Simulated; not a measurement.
# HfTe2 monolayer (2H) under uniaxial strain along the armchair direction, normal to a, with the width clamped, part 2 of 3

Wanted: the shifts of the zone-centre modes of HfTe2 monolayer (2H) with strain.

DFT LDA, scalar-relativistic, plane waves, PAW; PAW set soft_1.

So far: Set-up; Bringing the structure to rest.

**3. Tight relaxation**

Phonons need small forces and stress, so the relaxation is finished with tight tolerances on 12×12×1 k points.

File input.yaml:

```yaml
crystal:
  lattice:
    - [3.8019099727, 0.0, 0.0]
    - [-1.9009549863, 3.2925506192, 0.0]
    - [0.0, 0.0, 31.0]
  atoms:
    - { symbol: Hf, position: [0.3333333333, 0.6666666667, 0.3225806452] }
    - { symbol: Te, position: [0.6666666667, 0.3333333333, 0.3816277005] }
    - { symbol: Te, position: [0.6666666667, 0.3333333333, 0.2635335898] }
  periodic: [true, true, false]
kpoints:
  mp_grid: { grid: [12, 12, 1] }
hamiltonian:
  xc: lda
  pseudopotentials: { kind: paw, paw: { folder: soft_1 }, xc_functional: pbe }
scf:
  occupations: { method: gaussian, width: 0.02 }
output:
  forces: true
  stress: true
  eigenvalues: true
  write_density: true
  write_potential: true
  elf: true
  volumetric_format: npy
relax:
  adjacent_minimum: "off"
  f_tol: 0.001
  max_steps: 60
  cell: { stress_2d_tol: 0.002 }
```

Run with:

```
dft run input.yaml --threads 4 --pin off --max-ram 16384MiB --backend cpu --events-out ev --progress --plain --runs-dir out
```

Numbers of over 12 decimals in the logs are rounded to 6 here.

The log of the run:

```text
[...]
Crystal: 3 atoms, lattice volume = 388.057 Å³
Basis set: ecut = 420 eV, 7615 PW (Γ)
Bands: 35, of which v1, the nominal top of the filled ones, is band 29 counted from 1 (28 counted from 0)
Symmetry: 12 space group operations
[...]
k-points: 19 of 144 (time reversal used)
[...]
--- Relaxed structure (3 steps of the walk, 2 accepted, 1 SCFs on fresh bases) ---
[...]
cell:  # Å, volume = 388.0596 Å³
    - [3.801921, -2.8867663233339622e-11, 0]
    - [-1.900960, 3.292560, 0]
    - [0, 0, 31.0]
  atoms:
    - { symbol: Hf, position: [0.333333, 0.666667, 0.322581] }
    - { symbol: Te, position: [0.666667, 0.333333, 0.381622] }
    - { symbol: Te, position: [0.666667, 0.333333, 0.263539] }
[key lines of the parts left out:]
SCF converged after 11 iterations
Free energy (F): -29133.849032 eV
Fermi energy:    -5.479579 eV
P = ½ c Tr σ = -0.0002 N/m
```

The job ended after 30 s (4 threads of Arm Neoverse V2, shared host; peak memory 0.74 GiB; 2 min of CPU time).

Little changed from the start: no atom moved by 0.005 Å and no cell edge by 0.1 %.

This step gave:

```
gap on the k-mesh : 0.1095 eV
```

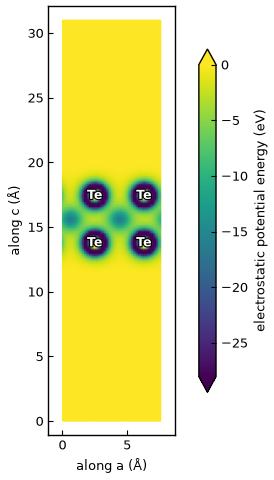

Electrostatic potential energy in the ac plane at fractional y = 0.333, with atoms of Te within 0.2 Å of it. With pseudopotentials it is smooth inside the atoms' cores, unlike the true potential.

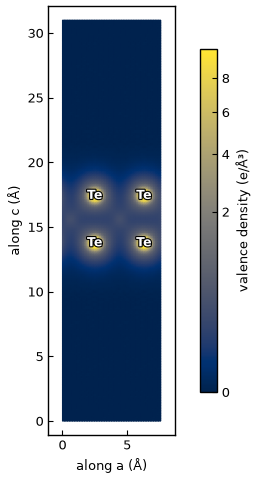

Valence density in the ac plane at fractional y = 0.333, with atoms of Te within 0.2 Å of it. It is the smooth field of the valence electrons, not physical close to the nuclei. The colour scale is stretched toward low values.

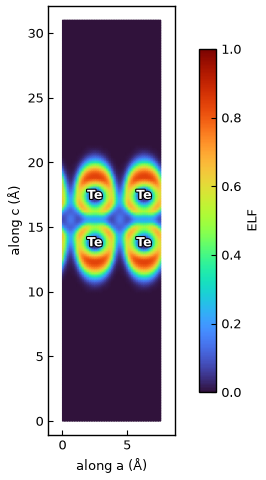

ELF in the ac plane at fractional y = 0.333, with atoms of Te within 0.2 Å of it. It is the smooth field of the valence electrons, not physical close to the nuclei.

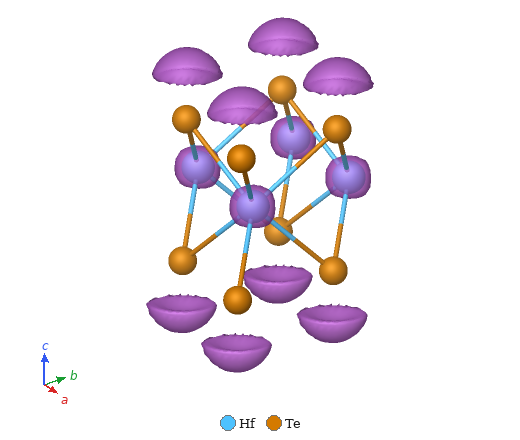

Surface of ELF = 0.78. 2×2×1 cells are drawn.

The largest force component left is 0.0076 meV/Å, within the tolerances set.

**4. Modes at rest**

Phonons follow from the second derivative of the energy, found here by linear response.

The modes at rest are the reference of the series.

input.yaml, the sections that differ from step 3:

```yaml
crystal:
  lattice:
    - [3.8019208911, 0.0, 0.0]
    - [-1.9009604455, 3.2925600749, 0.0]
    - [0.0, 0.0, 31.0]
  atoms:
    - { symbol: Hf, position: [0.3333333333, 0.6666666667, 0.3225806452] }
    - { symbol: Te, position: [0.6666666667, 0.3333333333, 0.3816222871] }
    - { symbol: Te, position: [0.6666666667, 0.3333333333, 0.2635390032] }
  periodic: [true, true, false]
output:
  eigenvalues: true
phonons:
  method: dfpt
# kpoints, hamiltonian, scf: as in step 3
# relax: removed
```

The log of the run:

```text
Warning: crystal.symmetry: narrowed to the stabiliser of the run's FFT grids — unitary ops 12 → 6. A phonons.method: dfpt run fills in the rows of the dynamical matrix that it does not solve by its symmetry operations, which is exact only for operations that map its FFT grids onto themselves: filled in by any other, the frequencies could depend on the order in which like atoms are typed, or, by more than the grids' own error, on where the crystal sits among the grids' points. Excluded: 6 operations. The run can therefore solve more perturbations, solve them on more k-points, or both, and cost more. [rest of the remark cut]
[...]
Crystal: 3 atoms, lattice volume = 388.060 Å³
Basis set: ecut = 420 eV, 7615 PW (Γ), exchange–correlation on 54×54×432 points (8 copies of the dense FFT grid, shifted against one another)
Bands: 35, of which v1, the nominal top of the filled ones, is band 29 counted from 1 (28 counted from 0)
Symmetry: 12 space group operations
k-points: 43 of 144 (irreducible under 2 space group operations, time reversal used)
[...]
SCF iter  14: F=-29133.849009 eV  HF=-29133.849009 eV  |F-HF|=1.46e-11  |Δ(HF+E_count)|=  7.64e-11  Δρ=1.82e-8  dr2=5.26e-12  ethr=1.00e-12  ⟨swp⟩=7.2  Hψ=8058  notcnv=0
SCF 1 converged in 14 iterations: F = -29133.849009 eV  dr2 = 5.26e-12
[...]
DFPT response loops at Γ: preconditioner auto → none (partly filled bands, converged f_vac=0.755); β = 0.50; Broyden in place of MSR1
SCF converged after 14 iterations
Free energy (F): -29133.849009 eV
[...]
Internal energy: -29133.849008 eV  (E = F + TS)
E sigma→0 (E₀):  -29133.849009 eV
Entropy (-TS):   -0.000000 eV (-0.000 meV/atom)
Fermi energy:    -5.479604 eV
[...]
--- Band table (eV; the first three rows and the last of 43) ---
  k-point 0: bands = [... 25 lower, -6.5190, -6.5190, -5.5325, -5.5325, -4.3118, -2.0737, -2.0737, -1.9076, ... 2 higher]
  k-point 1: bands = [... 25 lower, -6.6421, -6.4670, -5.6870, -5.6712, -4.3591, -2.2528, -2.2263, -2.0122, ... 2 higher]
  k-point 2: bands = [... 25 lower, -6.9880, -6.3290, -6.0448, -5.9894, -4.5760, -2.6007, -2.2961, -2.2305, ... 2 higher]
  k-point 42: bands = [... 25 lower, -8.2889, -7.6523, -7.5744, -6.2517, -4.7495, -2.6026, -2.1547, -1.8167, ... 2 higher]
--- Phonons (Γ-DFPT): 6 representative perturbations + reference, on 43 of 144 k-points (Σ response iterations 27) ---
  ASR residual: 1.474e-4 → 0.000e0 eV/Å²; symmetrization residual: 3.025e-5 eV/Å²
  The last average, over the group as it would stand without the narrowing to the FFT grids, took up to 3.180e-5 eV/Å² of the zone centre's force constants
  ASR residual per site (eV/Å²): 3.18e-5 1.47e-4 7.25e-5
  Γ frequencies (cm⁻¹): 0.00 0.00 0.00 59.87 59.87 124.21 124.21 160.29 183.04
  non-analytic LO–TO correction: not included (Born effective charges unavailable; polar crystals: no LO–TO splitting at Γ)
```

Elapsed: 2 min, on 4 threads; peak memory 1.9 GiB; 7.7 min of CPU time.

Numbers from this step:

| Property | Result |
| --- | --- |
| sum-rule residual before enforcement | 1.47e-4 eV/Å² |
| point group | -6m2 |
| highest optical mode at the zone centre (no LO-TO term) | 183.0 cm⁻¹ |
| lowest optical zone-centre mode | 59.87 cm⁻¹ |

Without the LO-TO term. Patterns of degenerate modes are one choice out of their space. The modes at Γ (shares of kinetic energy by element, %):

```
mode  frequency (cm⁻¹)  symmetry  Hf %  Te %
   1               0.0  acoustic    41    59
   2               0.0  acoustic    41    59
   3               0.0  acoustic    41    59
   4              59.9       E''     0   100
   5              59.9       E''     0   100
   6             124.2        E'    59    41
   7             124.2        E'    59    41
   8             160.3       A1'     0   100
   9             183.0      A2''    59    41
```

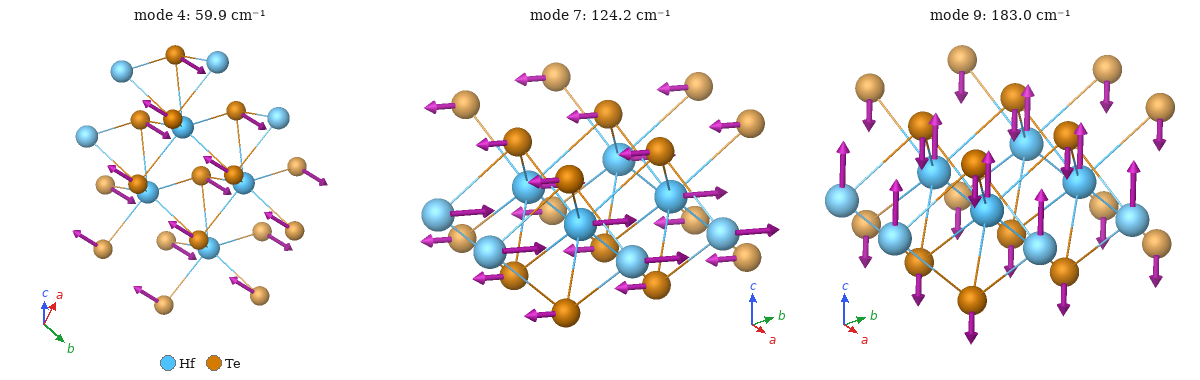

Displacement patterns of modes 4, 7 and 9 at Γ; arrows are exaggerated. 2×2×1 cells are drawn. Some periodic images of atoms are drawn too.

Before it was imposed, the acoustic sum rule was missed by 1.5e-4 eV/Å². Small misses are needed for a sound result but don't prove that mesh and cutoff are converged. The lowest optical mode is real, 59.9 cm⁻¹.

**5. A member of the series: uniaxial strain of +1 % along the armchair direction, normal to a, with the width clamped**

The cell takes a uniaxial strain of +1 % along the armchair direction, normal to a, with the width clamped. The cell is held, and the atoms relax in it.

input.yaml, as its differences from that of step 4:

```diff
@@ -3,3 +3,3 @@
     - [3.8019208911, 0.0, 0.0]
-    - [-1.9009604455, 3.2925600749, 0.0]
+    - [-1.9009604455, 3.3254856756, 0.0]
     - [0.0, 0.0, 31.0]
@@ -18,4 +18,8 @@
 output:
+  forces: true
+  stress: true
   eigenvalues: true
-phonons:
-  method: dfpt
+relax:
+  adjacent_minimum: "off"
+  f_tol: 0.001
+  max_steps: 60
```

The log of the run:

```text
[...]
F+E_penalty+E_count = -29133.84651573 eV   max|allowed force component| = 7.994e-4 eV/Å
  cell:  # Å, volume = 391.9402 Å³
    - [3.8019208911, -2.8581680622590568e-11, 0.0]
    - [-1.900960445525, 3.325486, 0.0]
    - [0.0, 0.0, 31.0]
  atoms:
    - { symbol: Hf, position: [0.334176, 0.668351, 0.322581] }
    - { symbol: Te, position: [0.666246, 0.332491, 0.381447] }
    - { symbol: Te, position: [0.666246, 0.332491, 0.263714] }
[key lines of the parts left out:]
SCF converged after 4 iterations
Free energy (F): -29133.846516 eV
Fermi energy:    -5.500651 eV
P = ½ c Tr σ = -0.4308 N/m
```

It took 66 s on 4 threads; peak memory 0.93 GiB.

Relaxation path:

```
step  energy less that of the first step (eV)  largest force component (eV/Å)
   1                                   0.0000                          0.0640
   2                                   0.0012                          0.1480
   3                                  -0.0005                          0.0178
   4                                  -0.0006                          0.0008
   5                                  -0.0006                          0.0008
```

Relaxation step 2 was tried and not accepted.

The run keeps the 4 symmetry operations that it works with, so distortions that break them were not tested.

The relaxed structure:

```cif
data_structure
_symmetry_space_group_name_H-M 'P 1'
_symmetry_Int_Tables_number 1
_cell_length_a 3.8019
_cell_length_b 3.8305
_cell_length_c 31.0000
_cell_angle_alpha 90.000
_cell_angle_beta 90.000
_cell_angle_gamma 119.754
_cell_volume 391.94
loop_
_atom_site_label
_atom_site_type_symbol
_atom_site_fract_x
_atom_site_fract_y
_atom_site_fract_z
_atom_site_occupancy
Hf1 Hf 0.33418 0.66835 0.32258 1
Te2 Te 0.66625 0.33249 0.38145 1
Te3 Te 0.66625 0.33249 0.26371 1
```

Numbers from this step:

- gap on the k-mesh: 0.1030 eV
- area per atom: 4.214 Å²

The largest force component left is 0.80 meV/Å.

**6. Zone-centre modes of the member: uniaxial strain of +1 % along the armchair direction, normal to a, with the width clamped**

The zone-centre modes follow for uniaxial strain of +1 % along the armchair direction, normal to a, with the width clamped.

input.yaml, the sections that differ from step 5:

```yaml
crystal:
  lattice:
    - [3.8019208911, 0.0, 0.0]
    - [-1.9009604455, 3.3254856756, 0.0]
    - [0.0, 0.0, 31.0]
  atoms:
    - { symbol: Hf, position: [0.3341755933, 0.6683511865, 0.3225806452] }
    - { symbol: Te, position: [0.6662455367, 0.3324910734, 0.3814473884] }
    - { symbol: Te, position: [0.6662455367, 0.3324910734, 0.2637139019] }
  periodic: [true, true, false]
output:
  eigenvalues: true
phonons:
  method: dfpt
# kpoints, hamiltonian, scf: as in step 5
# relax: removed
```

The log of the run:

```text
[...]
Crystal: 3 atoms, lattice volume = 391.940 Å³
Basis set: ecut = 420 eV, 7659 PW (Γ), exchange–correlation on 54×54×432 points (8 copies of the dense FFT grid, shifted against one another)
Bands: 35, of which v1, the nominal top of the filled ones, is band 29 counted from 1 (28 counted from 0)
Symmetry: 4 space group operations
k-points: 43 of 144 (irreducible under 2 space group operations, time reversal used)
[...]
SCF iter  14: F=-29133.846494 eV  HF=-29133.846494 eV  |F-HF|=7.28e-12  |Δ(HF+E_count)|=  3.27e-11  Δρ=2.69e-8  dr2=3.42e-12  ethr=1.00e-12  ⟨swp⟩=15.3  Hψ=11507  notcnv=0
SCF 1 converged in 14 iterations: F = -29133.846494 eV  dr2 = 3.42e-12
  Residual-converged pass: ⟨swp⟩=1.2  Hψ=1689  notcnv=0  max |occ|·‖R‖ = 7.0e-9 eV (tolerance 1.0e-8 eV)  dr2=3.42e-12  dr2_onsite=1.40e-12  max |Δocc| = 5.3e-15
[...]
SCF converged after 14 iterations
Free energy (F): -29133.846494 eV
[...]
Internal energy: -29133.846494 eV  (E = F + TS)
E sigma→0 (E₀):  -29133.846494 eV
Entropy (-TS):   -0.000000 eV (-0.000 meV/atom)
Fermi energy:    -5.500674 eV
[...]
--- Band table (eV; the first three rows and the last of 43) ---
  k-point 0: bands = [... 25 lower, -6.5376, -6.5161, -5.6352, -5.5509, -4.3031, -2.1399, -2.1272, -2.0159, ... 2 higher]
  k-point 1: bands = [... 25 lower, -6.6281, -6.4862, -5.7528, -5.6997, -4.3600, -2.3337, -2.2802, -2.0111, ... 2 higher]
  k-point 2: bands = [... 25 lower, -7.0069, -6.3490, -6.0452, -6.0186, -4.5979, -2.6413, -2.3368, -2.2309, ... 2 higher]
  k-point 42: bands = [... 25 lower, -8.2938, -7.6571, -7.5826, -6.2326, -4.7927, -2.6443, -2.1831, -1.8517, ... 2 higher]
[...]
ASR residual: 1.791e-4 → 0.000e0 eV/Å²; symmetrization residual: 4.521e-5 eV/Å²
[...]
ASR residual per site (eV/Å²): 9.43e-5 1.79e-4 1.58e-4
  Γ frequencies (cm⁻¹): 0.00 0.00 0.00 57.12 59.95 123.42 128.76 159.89 181.22
[...]
```

Elapsed: 2.9 min, on 4 threads; peak memory 2 GiB.

Numbers from this step:

| Property | Result |
| --- | --- |
| sum-rule residual before enforcement | 1.79e-4 eV/Å² |
| point group | mm2 |
| highest optical mode at the zone centre (no LO-TO term) | 181.2 cm⁻¹ |
| lowest optical zone-centre mode | 57.12 cm⁻¹ |

Without the LO-TO term. Patterns of degenerate modes are one choice out of their space. The modes at Γ (shares of kinetic energy by element, %):

```
mode  frequency (cm⁻¹)  symmetry  Hf %  Te %
   1               0.0  acoustic    41    59
   2               0.0  acoustic    41    59
   3               0.0  acoustic    41    59
   4              57.1        A2     0   100
   5              60.0        B1     0   100
   6             123.4        B2    59    41
   7             128.8        A1    59    41
   8             159.9        A1     0   100
   9             181.2        B1    59    41
```

The lowest optical mode is real, 57.1 cm⁻¹, and the highest lies at 181.2 cm⁻¹.

**7. A member of the series: uniaxial strain of +5 % along the armchair direction, normal to a, with the width clamped**

The cell takes a uniaxial strain of +5 % along the armchair direction, normal to a, with the width clamped. The cell is held, and the atoms relax in it.

input.yaml, the sections that differ from step 6:

```yaml
crystal:
  lattice:
    - [3.8019208911, 0.0, 0.0]
    - [-1.9009604455, 3.4571880788, 0.0]
    - [0.0, 0.0, 31.0]
  atoms:
    - { symbol: Hf, position: [0.3359966215, 0.6719932431, 0.3225806452] }
    - { symbol: Te, position: [0.6653350225, 0.3306700451, 0.3809312661] }
    - { symbol: Te, position: [0.6653350225, 0.3306700451, 0.2642300243] }
  periodic: [true, true, false]
output:
  forces: true
  stress: true
  eigenvalues: true
relax:
  adjacent_minimum: "off"
  f_tol: 0.001
  max_steps: 60
# kpoints, hamiltonian, scf: as in step 6
# phonons: removed
```

The log of the run:

```text
[...]
Crystal: 3 atoms, lattice volume = 407.463 Å³
Basis set: ecut = 420 eV, 8015 PW (Γ)
Bands: 35, of which v1, the nominal top of the filled ones, is band 29 counted from 1 (28 counted from 0)
Symmetry: 4 space group operations
[...]
k-points: 43 of 144 (time reversal used)
[...]
F+E_penalty+E_count = -29133.78830038 eV   max|allowed force component| = 5.084e-4 eV/Å
  cell:  # Å, volume = 407.4626 Å³
    - [3.8019208911, -2.749285469247322e-11, 0.0]
    - [-1.900960445525, 3.457188, 0.0]
    - [0.0, 0.0, 31.0]
  atoms:
    - { symbol: Hf, position: [0.336459, 0.672918, 0.3225806452] }
    - { symbol: Te, position: [0.665104, 0.330208, 0.380764] }
    - { symbol: Te, position: [0.665104, 0.330208, 0.264397] }
[key lines of the parts left out:]
SCF converged after 2 iterations
Free energy (F): -29133.788300 eV
Fermi energy:    -5.578606 eV
P = ½ c Tr σ = -1.9730 N/m
```

Wall time 67 s (4 threads); peak memory 0.95 GiB.

The steps of the relaxation:

```
step  energy less that of the first step (eV)  largest force component (eV/Å)
   1                                   0.0000                          0.0587
   2                                   0.0010                          0.1267
   3                                  -0.0004                          0.0107
   4                                  -0.0004                          0.0005
   5                                  -0.0004                          0.0005
```

Relaxation step 2 was tried and not accepted.

Forces are held to the 4 operations that the run works with; a distortion that breaks them can't arise in this run.

The relaxed structure:

```cif
data_structure
_symmetry_space_group_name_H-M 'P 1'
_symmetry_Int_Tables_number 1
_cell_length_a 3.8019
_cell_length_b 3.9454
_cell_length_c 31.0000
_cell_angle_alpha 90.000
_cell_angle_beta 90.000
_cell_angle_gamma 118.805
_cell_volume 407.46
loop_
_atom_site_label
_atom_site_type_symbol
_atom_site_fract_x
_atom_site_fract_y
_atom_site_fract_z
_atom_site_occupancy
Hf1 Hf 0.33646 0.67292 0.32258 1
Te2 Te 0.66510 0.33021 0.38076 1
Te3 Te 0.66510 0.33021 0.26440 1
```

Numbers from this step:

```
gap on the k-mesh : 0.1039 eV
area per atom     : 4.381 Å²
```

The largest force component left is 0.51 meV/Å.

(Part 2 of 3 ends here.)

[Logs are printed without paths, hosts, clocks, repeated set-up lines and the standing remarks that a program may print on its own settings, such as how far it seeks lower states.]

[Hosts, paths, dates, database ids (printed as entryN), source tags and the programs' standing remarks are cut or masked in the printed files.]
